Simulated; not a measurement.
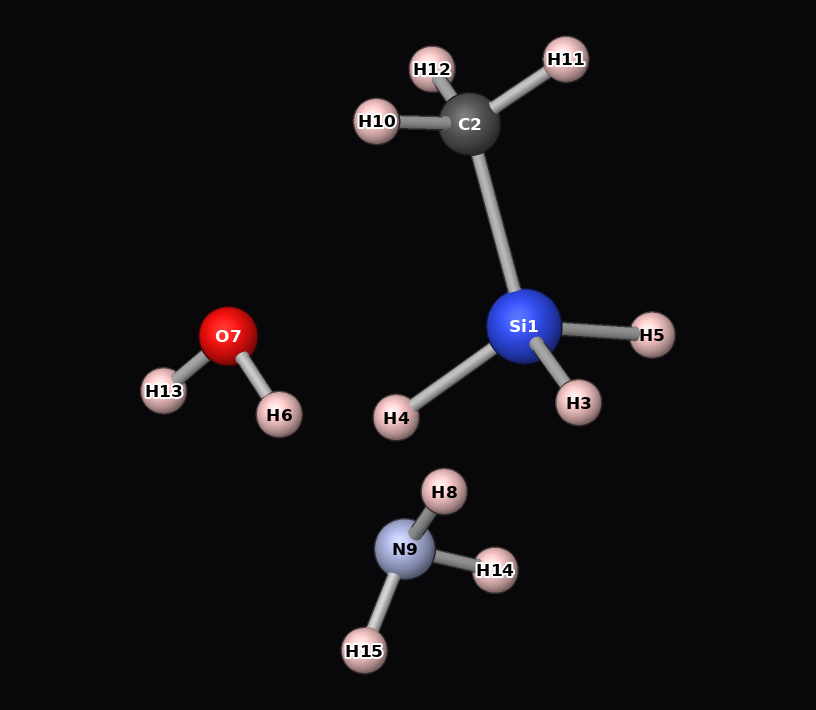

The questions are on Mulliken charges. The computed structure is the end point of a PBE0-D4/def2-TZVP optimisation. Level of theory: RKS PBE0-D4/def2-TZVP.

Give the Mulliken charges atom by atom.

```
atom  value (e)
 Si1       0.17
  C2      −0.48
  H3      −0.08
  H4      −0.04
  H5      −0.04
  H6       0.36
  O7      −0.67
  H8       0.25
  N9      −0.73
 H10       0.18
 H11       0.13
 H12       0.13
 H13       0.31
 H14       0.25
 H15       0.25
```

Mulliken values depend strongly on the basis set and can even reverse the polarity of a bond.

A run of the PBE0-D4/def2-TZVP vibrational analysis behind this (15 atoms in its input) took 1.7 min of wall time on 8 threads of Arm Neoverse V2. The host was shared, so the time is rough. The program was a development build.
